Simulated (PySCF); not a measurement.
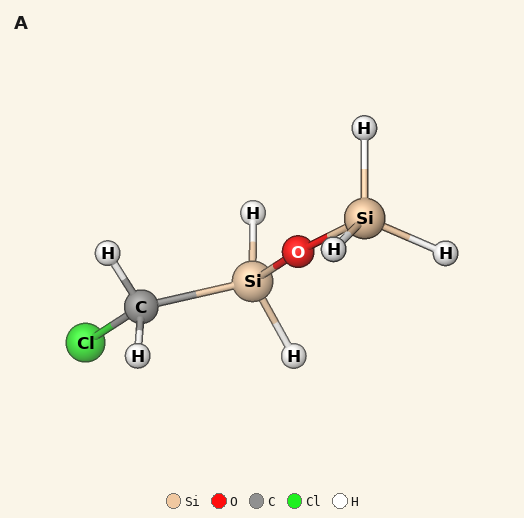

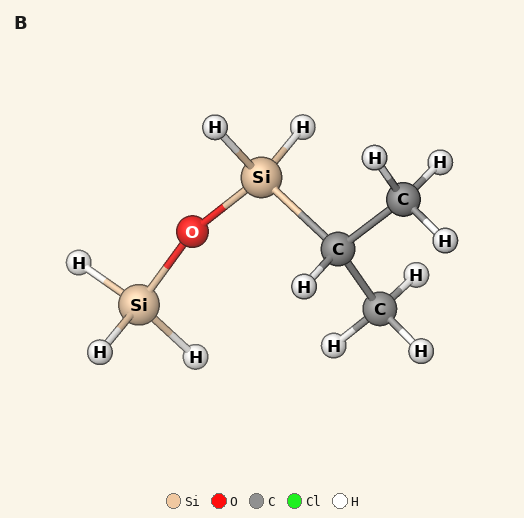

Two related species, optimised with GFN2-xTB; properties computed with PySCF 2.14.0. Both: charge 0, singlet.

Identify both.

A is CH7ClOSi2 ([SiH3]O[SiH2]CCl), B is C3H12OSi2 (CC(C)[SiH2]O[SiH3]).

Compare them. With CAM-B3LYP/def2-SVPD: dipole moment (D), HOMO–LUMO gap (eV), HOMO energy (Kohn–Sham orbital) (eV), lowest vertical singlet excitation (eV), mean static polarisability (bohr³). With GFN2-xTB: mean O–Si length (Å).

| quantity | A | B |
| --- | --- | --- |
| dipole moment (D) | 2.19 | 0.83 |
| HOMO–LUMO gap (eV) | 9.93 | 10.10 |
| HOMO energy (Kohn–Sham orbital) (eV) | −9.39 | −9.16 |
| lowest vertical singlet excitation (eV) | 6.74 | 7.06 |
| mean static polarisability (bohr³) | 80.4 | 90.4 |
| mean O–Si length (Å) | 1.620 | 1.619 |

Each is one conformer, and no frequency run is at hand to confirm it as a minimum.

The geometry is semi-empirical. Around Si such bond lengths and angles can be off by a tenth of an ångström or more and by several degrees, and values that hang on the shape move with them.

Time and hardware: of two timed runs behind this (TDDFT CAM-B3LYP/def2-SVPD; inputs of 12 to 18 atoms), the shorter needed 27 s of wall time and the longer 62 s, on one thread of Arm Neoverse V1. The hosts were shared with other jobs.
